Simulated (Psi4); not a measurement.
## Energy and gradient calculation, with input and output: GaNH3

The run: energy and gradient calculation of GaNH3, multiplicity 4, SMILES [NH2][GaH]. Method and program: revPBE/def2-TZVP, UKS (Psi4 1.11).

The geometry is that of the parent species in another charge or spin state. The geometry comes from this level: PBE0-D4/def2-TZVP.

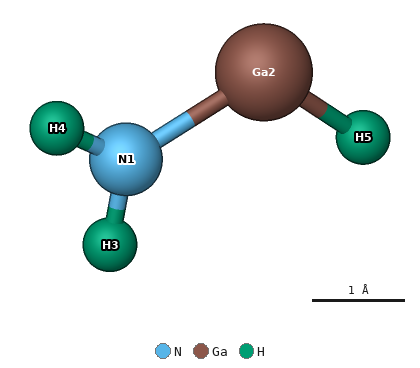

The structure (ball-and-stick view, seen at a tilt; atoms are numbered from 1 in the order of the input). Sticks mark near contacts.

**Summary**

```json
{"quantity": "outcome", "value": "converged"}
{"quantity": "total energy", "value": "−1981.074345 hartree"}
{"quantity": "basis functions", "value": "97"}
{"quantity": "largest force", "value": "5.316 eV/Å"}
{"quantity": "⟨S²⟩", "value": "3.755"}
{"quantity": "dipole moment", "value": "6.05 D"}
{"quantity": "hardware", "value": "1 thread of AMD EPYC (Zen 5), 32 GiB of memory available, shared host"}
{"quantity": "wall time", "value": "21 s"}
{"quantity": "peak memory", "value": "1.1 GiB"}
```

**Input file (gah3n_ase.py)**
```python
import numpy as np
from ase.calculators.psi4 import Psi4
from ase.io import read

mol = read('gah3n.xyz')
calc = Psi4(atoms=mol, method='revpbe', basis='def2-TZVP', memory='2200MB', num_threads=1, charge=0, multiplicity=4, label='calc', reference='uks')
calc.psi4.set_options({'puream': True, 'e_convergence': 1e-09, 'd_convergence': 1e-08, 'scf_type': 'pk', 'dft_radial_points': 99, 'dft_spherical_points': 590, 'maxiter': 100})
mol.calc = calc

forces = mol.get_forces()
print(f'energy: {mol.get_potential_energy():.6f} eV')
print('forces / eV A^-1')
print(np.round(forces, 5))
```

**File gah3n.xyz**
```
5
GaH3N
N     -0.211900    -0.684000     0.064700
Ga     0.815500     0.782900     0.417000
H     -0.946800    -0.701300    -0.625100
H     -0.115200    -1.569300     0.532000
H      0.508200     2.097900    -0.430100
```

Run as:
```bash
python gah3n_ase.py
```

**The program's output**
```
gradient() will perform analytic gradient computation.

   => Loading Basis Set <=

    Name: DEF2-TZVP
    Role: ORBITAL
    Keyword: BASIS

         ---------------------------------------------------------
                                   SCF
                              UKS Reference
                        1 Threads,   2098 MiB Core
         ---------------------------------------------------------

  ==> Geometry <==

    Molecular point group: c1
    Full point group: C1

    Geometry (in Angstrom), charge = 0, multiplicity = 4:

       Center              X                  Y                   Z               Mass
    ------------   -----------------  -----------------  -----------------  -----------------
         N           -0.824839142287    -1.198352364469    -0.274101045273    14.003074004430
         GA           0.202560857713     0.268547635531     0.078198954727    68.925573500000
         H           -1.559739142287    -1.215652364469    -0.963901045273     1.007825032230
         H           -0.728139142287    -2.083652364469     0.193198954727     1.007825032230
         H           -0.104739142287     1.583547635531    -0.768901045273     1.007825032230

  Running in c1 symmetry.

  Rotational constants: A =      5.00857  B =      0.34756  C =      0.32501 [cm^-1]
  Rotational constants: A = 150153.08461  B =  10419.73451  C =   9743.58766 [MHz]
  Nuclear repulsion =   95.419926874908640

  Charge       = 0
  Multiplicity = 4
  Electrons    = 41
  Nalpha       = 22
  Nbeta        = 19

  ==> Algorithm <==

  SCF Algorithm Type is PK.
  DIIS enabled.
  MOM disabled.
  Fractional occupation disabled.
  Guess Type is SAD.
  Energy threshold   = 1.00e-09
  Density threshold  = 1.00e-08
  Integral threshold = 1.00e-12

  ==> Primary Basis <==

  Basis Set: DEF2-TZVP
    Blend: DEF2-TZVP
    Number of shells: 39
    Number of basis functions: 97
    Number of Cartesian functions: 109
    Spherical Harmonics?: true
    Max angular momentum: 3

  ==> DFT Potential <==

   => LibXC <=

    Version 7.1.2

   => Composite Functional: REVPBE <=

    revPBE GGA Exchange-Correlation Functional

    Deriv               =              1
    GGA                 =           TRUE
    Meta                =          FALSE

    Exchange Hybrid     =          FALSE
    MP2 Hybrid          =          FALSE

   => Exchange Functionals <=

    1.0000   XC_GGA_X_PBE_R

   => Correlation Functionals <=

    1.0000     XC_GGA_C_PBE

   => LibXC Density Thresholds  <==

    XC_GGA_C_PBE:  1.00E-12
    XC_GGA_X_PBE_R:  1.00E-15

   => Molecular Quadrature <=

    Radial Scheme          =       TREUTLER
    Pruning Scheme         =           NONE
    Nuclear Scheme         =       TREUTLER

    Blocking Scheme        =         OCTREE
    BS radius alpha        =              1
    Pruning alpha          =              1
    Radial Points          =             99
    Spherical Points       =            590
    Total Points           =         279237
    Total Blocks           =           2062
    Max Points             =            256
    Max Functions          =             96
    Weights Tolerance      =       1.00E-15

  ==> Integral Setup <==

  Using in-core PK algorithm.
   Calculation information:
      Number of atoms:                   5
      Number of AO shells:              39
      Number of primitives:             76
      Number of atomic orbitals:       109
      Number of basis functions:        97

      Integral cutoff                 1.00e-12
      Number of threads:                 1

  Performing in-core PK
  Using 22595762 doubles for integral storage.
  We computed 290487 shell quartets total.
  Whereas there are 304590 unique shell quartets.

  ==> DiskJK: Disk-Based J/K Matrices <==

    J tasked:                  Yes
    K tasked:                   No
    wK tasked:                  No
    Memory [MiB]:              918
    Schwarz Cutoff:          1E-12

  Cached 100.0% of DFT collocation blocks in 0.640 [GiB].

  Minimum eigenvalue in the overlap matrix is 4.5047192785E-03.
  Reciprocal condition number of the overlap matrix is 7.4044021380E-04.
    Using symmetric orthogonalization.

  ==> Pre-Iterations <==

  SCF Guess: Superposition of Atomic Densities via on-the-fly atomic UHF (no occupation information).

   -------------------------
    Irrep   Nso     Nmo
   -------------------------
     A         97      97
   -------------------------
    Total      97      97
   -------------------------

  ==> Iterations <==

                        Total Energy        Delta E     RMS |[F,P]|

   @UKS iter SAD: -1977.98782335831720   -1.97799e+03   0.00000e+00
   @UKS iter   1: -1978.68850502599207   -7.00682e-01   3.59465e-02 ADIIS/DIIS
   @UKS iter   2: -1922.52645273440794    5.61621e+01   1.03789e-01 ADIIS
   @UKS iter   3: -1978.47029965637898   -5.59438e+01   4.37281e-02 ADIIS/DIIS
   @UKS iter   4: -1980.86130097703563   -2.39100e+00   5.38659e-03 ADIIS/DIIS
   @UKS iter   5: -1980.50694132649483    3.54360e-01   9.89620e-03 ADIIS/DIIS
   @UKS iter   6: -1981.00864471883961   -5.01703e-01   2.94567e-03 ADIIS/DIIS
   @UKS iter   7: -1981.06005430054665   -5.14096e-02   1.55510e-03 ADIIS/DIIS
   @UKS iter   8: -1981.07030376713828   -1.02495e-02   7.04843e-04 ADIIS/DIIS
   @UKS iter   9: -1981.07411318455388   -3.80942e-03   1.68145e-04 ADIIS/DIIS
   @UKS iter  10: -1981.07433136770760   -2.18183e-04   3.94865e-05 DIIS
   @UKS iter  11: -1981.07434515145405   -1.37837e-05   7.17790e-06 DIIS
   @UKS iter  12: -1981.07434612218572   -9.70732e-07   4.63628e-06 DIIS
   @UKS iter  13: -1981.07434658629859   -4.64113e-07   5.30507e-06 DIIS
   @UKS iter  14: -1981.07434514095621    1.44534e-06   2.41828e-06 DIIS
   @UKS iter  15: -1981.07434496743053    1.73526e-07   1.66056e-06 DIIS
   @UKS iter  16: -1981.07434498271346   -1.52829e-08   4.24437e-07 DIIS
   @UKS iter  17: -1981.07434498380053   -1.08707e-09   1.27166e-07 DIIS
   @UKS iter  18: -1981.07434498388966   -8.91305e-11   1.64163e-08 DIIS
   @UKS iter  19: -1981.07434498388875    9.09495e-13   4.78351e-09 DIIS
  Energy and wave function converged.

  ==> Post-Iterations <==

   Electrons on quadrature grid:
      Nalpha   =   22.0000000169 ; deviation = 1.690e-08
      Nbeta    =   19.0000000050 ; deviation = 4.969e-09
      Ntotal   =   41.0000000219 ; deviation = 2.187e-08

   @Spin Contamination Metric:   4.655718281E-03
   @S^2 Expected:                3.750000000E+00
   @S^2 Observed:                3.754655718E+00
   @S   Expected:                1.500000000E+00
   @S   Observed:                1.500000000E+00

    Orbital Energies [Eh]
    ---------------------

    Alpha Occupied:

       1A   -370.921631     2A    -45.297663     3A    -40.132294
       4A    -40.132186     5A    -40.131061     6A    -14.138357
       7A     -5.234779     8A     -3.560779     9A     -3.557480
      10A     -3.556019    11A     -0.910749    12A     -0.700625
      13A     -0.696100    14A     -0.694695    15A     -0.691402
      16A     -0.689284    17A     -0.557064    18A     -0.482672
      19A     -0.397405    20A     -0.304771    21A     -0.160598
      22A     -0.078209

    Alpha Virtual:

      23A     -0.049323    24A      0.014753    25A      0.039577
      26A      0.062518    27A      0.144165    28A      0.147459
      29A      0.159988    30A      0.193009    31A      0.194016
      32A      0.213614    33A      0.217549    34A      0.230542
      35A      0.299167    36A      0.320957    37A      0.340323
      38A      0.359608    39A      0.365812    40A      0.429073
      41A      0.494464    42A      0.519193    43A      0.692781
      44A      0.719983    45A      0.758155    46A      0.768503
      47A      0.842900    48A      0.851289    49A      0.872530
      50A      0.908425    51A      0.916087    52A      0.962644
      53A      0.987854    54A      1.037109    55A      1.133297
      56A      1.199326    57A      1.271503    58A      1.307046
      59A      1.324269    60A      1.553874    61A      1.687021
      62A      1.736974    63A      1.756900    64A      1.792001
      65A      1.861640    66A      1.962585    67A      2.036502
      68A      2.138616    69A      2.184864    70A      2.213141
      71A      2.218992    72A      2.252848    73A      2.256414
      74A      2.272452    75A      2.390083    76A      2.447824
      77A      2.570160    78A      2.713736    79A      2.937772
      80A      3.027992    81A      3.103531    82A      3.269014
      83A      3.725628    84A      3.745504    85A      3.933611
      86A      3.998505    87A      4.001843    88A      4.219911
      89A      4.318067    90A      4.453301    91A      4.498765
      92A      4.692855    93A      4.792469    94A      5.061452
      95A      5.170504    96A      5.478387    97A     31.249438

    Beta Occupied:

       1A   -370.920146     2A    -45.297329     3A    -40.131481
       4A    -40.130823     5A    -40.130347     6A    -14.119044
       7A     -5.233199     8A     -3.559432     9A     -3.554697
      10A     -3.554256    11A     -0.861244    12A     -0.695908
      13A     -0.692298    14A     -0.688221    15A     -0.684483
      16A     -0.682742    17A     -0.541142    18A     -0.455235
      19A     -0.277445

    Beta Virtual:

      20A     -0.273857    21A     -0.096545    22A     -0.033996
      23A     -0.008437    24A      0.021932    25A      0.068061
      26A      0.095701    27A      0.180601    28A      0.188387
      29A      0.197566    30A      0.228260    31A      0.235052
      32A      0.242669    33A      0.263822    34A      0.265344
      35A      0.346809    36A      0.347173    37A      0.371334
      38A      0.376159    39A      0.386447    40A      0.462866
      41A      0.514576    42A      0.550251    43A      0.741815
      44A      0.771965    45A      0.807581    46A      0.816326
      47A      0.892205    48A      0.931790    49A      0.943899
      50A      0.963309    51A      0.966253    52A      1.020741
      53A      1.040107    54A      1.069109    55A      1.173694
      56A      1.250851    57A      1.288895    58A      1.359978
      59A      1.383967    60A      1.556025    61A      1.711379
      62A      1.773542    63A      1.793516    64A      1.818343
      65A      1.898069    66A      2.065083    67A      2.068479
      68A      2.168802    69A      2.214270    70A      2.244366
      71A      2.261547    72A      2.282114    73A      2.301317
      74A      2.303796    75A      2.410097    76A      2.469284
      77A      2.590970    78A      2.728204    79A      2.977145
      80A      3.080433    81A      3.127815    82A      3.293887
      83A      3.740339    84A      3.807903    85A      4.006434
      86A      4.068048    87A      4.104469    88A      4.233152
      89A      4.411961    90A      4.574043    91A      4.599527
      92A      4.722190    93A      4.813719    94A      5.106066
      95A      5.192862    96A      5.496673    97A     31.275486

    Final Occupation by Irrep:
              A
    DOCC [    19 ]
    SOCC [     3 ]
    NA   [    22 ]
    NB   [    19 ]

  @UKS Final Energy: -1981.07434498388875

   => Energetics <=

    Nuclear Repulsion Energy =             95.4199268749086400
    One-Electron Energy =               -2949.4423508773829781
    Two-Electron Energy =                 955.8208923811912427
    DFT Exchange-Correlation Energy =     -82.8728133626054131
    Empirical Dispersion Energy =           0.0000000000000000
    VV10 Nonlocal Energy =                  0.0000000000000000
    Total Energy =                      -1981.0743449838887500

  UHF NO Occupations:
  HONO-2 :   20  A 1.0000000
  HONO-1 :   21  A 1.0000000
  HONO-0 :   22  A 1.0000000
  LUNO+0 :   23  A 0.0010183
  LUNO+1 :   24  A 0.0005091
  LUNO+2 :   25  A 0.0003008
  LUNO+3 :   26  A 0.0001843

Computation Completed

Properties will be evaluated at   0.000000,   0.000000,   0.000000 [a0]

Properties computed using the SCF density matrix

 Multipole Moments:

 ------------------------------------------------------------------------------------
     Multipole            Electronic (a.u.)      Nuclear  (a.u.)        Total (a.u.)
 ------------------------------------------------------------------------------------

 L = 1.  Multiply by 2.5417464519 to convert [e a0] to [Debye]
 Dipole X            :          2.2482609           -3.5661113           -1.3178504
 Dipole Y            :          1.4263870           -3.3622894           -1.9359024
 Dipole Z            :          1.5270472           -1.9542468           -0.4271996
 Magnitude           :                                                    2.3805351

 ------------------------------------------------------------------------------------

	total time  =         16 seconds =       0.27 minutes

         ------------------------------------------------------------
                                   SCF GRAD
         ------------------------------------------------------------

  ==> Geometry <==

    Molecular point group: c1
    Full point group: C1

    Geometry (in Angstrom), charge = 0, multiplicity = 4:

       Center              X                  Y                   Z               Mass
    ------------   -----------------  -----------------  -----------------  -----------------
         N           -0.824839142287    -1.198352364469    -0.274101045273    14.003074004430
         GA           0.202560857713     0.268547635531     0.078198954727    68.925573500000
         H           -1.559739142287    -1.215652364469    -0.963901045273     1.007825032230
         H           -0.728139142287    -2.083652364469     0.193198954727     1.007825032230
         H           -0.104739142287     1.583547635531    -0.768901045273     1.007825032230

  Nuclear repulsion =   95.419926874908640

  ==> Basis Set <==

  Basis Set: DEF2-TZVP
    Blend: DEF2-TZVP
    Number of shells: 39
    Number of basis functions: 97
    Number of Cartesian functions: 109
    Spherical Harmonics?: true
    Max angular momentum: 3

  ==> DirectJKGrad: Integral-Direct SCF Gradients <==

    Gradient:                    1
    J tasked:                  Yes
    K tasked:                   No
    wK tasked:                  No
    Integrals threads:           1
    Schwarz Cutoff:          1E-12

  ==> DFT Potential <==

   => LibXC <=

    Version 7.1.2

   => Composite Functional: REVPBE <=

    revPBE GGA Exchange-Correlation Functional

    Deriv               =              1
    GGA                 =           TRUE
    Meta                =          FALSE

    Exchange Hybrid     =          FALSE
    MP2 Hybrid          =          FALSE

   => Exchange Functionals <=

    1.0000   XC_GGA_X_PBE_R

   => Correlation Functionals <=

    1.0000     XC_GGA_C_PBE

   => LibXC Density Thresholds  <==

    XC_GGA_C_PBE:  1.00E-12
    XC_GGA_X_PBE_R:  1.00E-15

   => Molecular Quadrature <=

    Radial Scheme          =       TREUTLER
    Pruning Scheme         =           NONE
    Nuclear Scheme         =       TREUTLER

    Blocking Scheme        =         OCTREE
    BS radius alpha        =              1
    Pruning alpha          =              1
    Radial Points          =             99
    Spherical Points       =            590
    Total Points           =         279237
    Total Blocks           =           2062
    Max Points             =            256
    Max Functions          =             96
    Weights Tolerance      =       1.00E-15

  -Total Gradient:
     Atom            X                  Y                   Z
    ------   -----------------  -----------------  -----------------
       1        0.042198170587     0.055472592273     0.016027445117
       2       -0.060800129233    -0.080193488499    -0.023664033578
       3        0.016695876835     0.004628940456     0.013983243032
       4       -0.000558469329     0.017328232898    -0.007606890644
       5        0.002464687528     0.002764706698     0.001259930240

	total time  =          4 seconds =       0.07 minutes
```

**Standard output**
```
energy: -53907.778744 eV
forces / eV A^-1
[[-2.16992 -2.85252 -0.82416]
 [ 3.12647  4.12371  1.21685]
 [-0.85854 -0.23803 -0.71905]
 [ 0.02872 -0.89105  0.39116]
 [-0.12674 -0.14217 -0.06479]]
```
